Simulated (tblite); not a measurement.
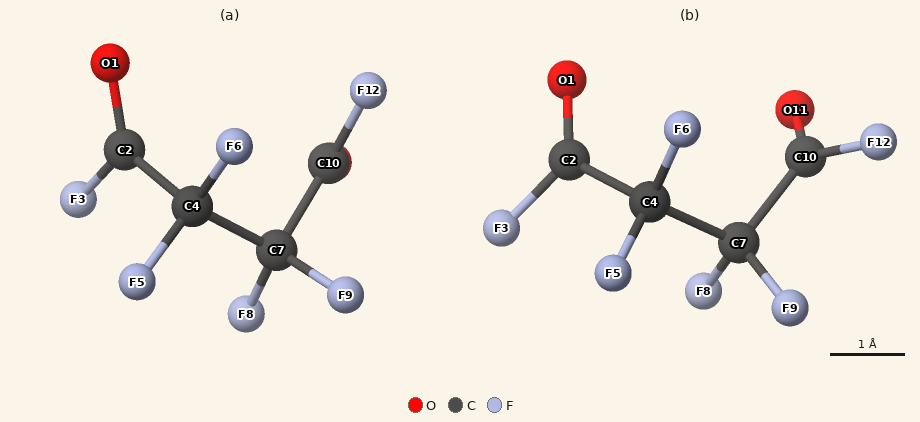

The structure of C4O2F6 before (left) and after (right) a relaxation, at one scale.

A ball-and-stick model, seen at a tilt.

All numbers below come from tblite 0.8.0, GFN2-xTB geometry optimisation, gas phase. 

> Describe what moved and what it gained.

The atom that moves furthest after the best rigid fit is F12 (0.99 Å). By element the largest moves are F 0.99 Å, O 0.80 Å, C 0.27 Å. Among the contacts that change: C2–C4 1.477 → 1.552 Å, C4–C7 1.510 → 1.568 Å, C10–O11 1.220 → 1.171 Å, C2–F3 1.377 → 1.330 Å. Bond angles that change, for instance: C7–C10–F12 121.4° → 110.2°, C7–C10–O11 115.9° → 126.2°, F3–C2–C4 117.6° → 110.2°. Groups turn about C2–C4 by about 35°, C7–C10 by about 30°, C4–C7 by about 25°. The energy falls by 21.5 kcal/mol in 91 geometry steps. The run took 0.6 s on 1 thread of Arm Neoverse V1, on a shared host.
